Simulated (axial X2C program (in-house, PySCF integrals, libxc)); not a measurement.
**Relativistic diatomic calculation for Ge₂**

Ge₂, single determinant with M_S = 1 and |Λ| = 1 (not the lowest found). Computed at this level: PBE0, spin-free X2C-1e, Ge dyall-cv3z (cores contracted) (axial X2C program (in-house, PySCF integrals, libxc)).

### Input file
```
{"zs": [32, 32], "q": 0, "bas": ["dyall-cv3z", "dyall-cv3z"], "levels": ["PBE0", "HF", "PW91"], "cc": true, "r0": 2.42, "thr": -1.0, "nmax": 90, "npts": 10, "nst": 2, "ntry": 6}
```

The line is the task of a batch: nuclear charges, charge, bases, the levels to run, a first guess of the distance and further settings. This report covers PBE0 without spin-orbit coupling. The log is that of the reference distance 2.381 Å.

Hardware: 1 thread of Arm Neoverse V1, 24 GiB of memory available, shared host.

Launched within a batch (the task file carries these settings):
```bash
python <driver script> task.json out
```

### Log
```
spin-free X2C-1e  PBE0
basis functions 216  fitting functions 1230  grid points 5800
iter        total energy     max residual
   1      -4196.259440109     3.13e+00
   2      -4197.108077320     1.99e-01
   3      -4197.148905217     3.66e-02
   4      -4197.150828826     3.47e-02
   5      -4197.152415973     6.17e-03
   6      -4197.152438547     1.86e-03
   7      -4197.152477501     1.05e-03
   8      -4197.152477839     2.25e-04
   9      -4197.152477857     5.00e-06
  10      -4197.152477857     2.89e-06
converged
one-electron -6299.97103059  Coulomb 2035.11511228  exact exchange -39.23686680  xc functional -120.64367593  nuclear repulsion 227.58398319
```

### The points of the curve

```
R (Å)   E (hartree)  dipole (D; origin at the first atom, positive when the second is positive)  highest filled (eV)  lowest empty (eV)
2.071  −4197.144357                                                                        0.00                −5.71              −3.95
2.167  −4197.153356                                                                        0.00                −5.55              −3.82
2.238  −4197.155635                                                                        0.00                −5.43              −3.73
2.310  −4197.155104                                                                        0.00                −5.33              −3.74
2.381  −4197.152478                                                                        0.00                −5.23              −3.76
2.464  −4197.147494                                                                        0.00                −5.13              −3.76
2.548  −4197.141073                                                                        0.00                −5.04              −3.76
2.655  −4197.131512                                                                        0.00                −4.94              −3.74
2.786  −4197.118805                                                                        0.00                −4.83              −3.70
```

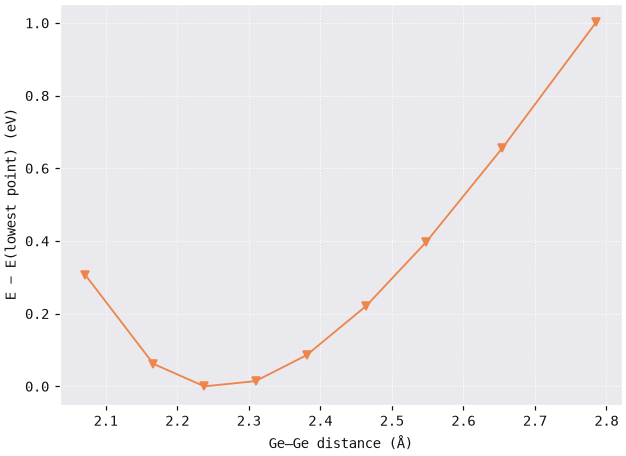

*Energy at 9 bond lengths, for one set of occupations held fixed; the line joins the points.*

A polynomial of degree 6 through 8 points gives rₑ = 2.258 Å, ωₑ = 318.1 cm⁻¹, ωₑxₑ = 0.76 cm⁻¹ and Bₑ = 0.08947 cm⁻¹. The minimum lies 2.65 eV below Ge + Ge, each computed as one determinant at the same level.

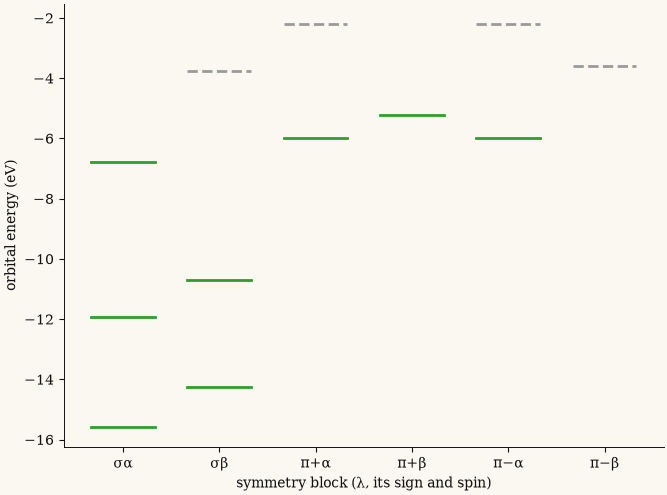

*Orbital energies near the frontier at 2.38 Å, filled (solid) and empty (dashed); a label such as π−α means λ = −1 and α spin.*

The highest filled orbital (π+β; 48 % Ge p, 48 % Ge p) lies at −5.23 eV, the lowest empty one (σβ; 45 % Ge p, 45 % Ge p) at −3.76 eV.

### Summary

| quantity | value |
| --- | --- |
| outcome | converged |
| bond length rₑ | 2.258 Å |
| ωₑ | 318.1 cm⁻¹ |
| energy at the minimum | −4197.15574 hartree |
| depth below the fragments | 2.65 eV |
| largest ⟨S²⟩ along the curve | 2.00 |
| wall time | 9.6 s |
| peak memory | 0.59 GiB |

### Notes

Caveats: 9 of the 10 points asked for were kept.
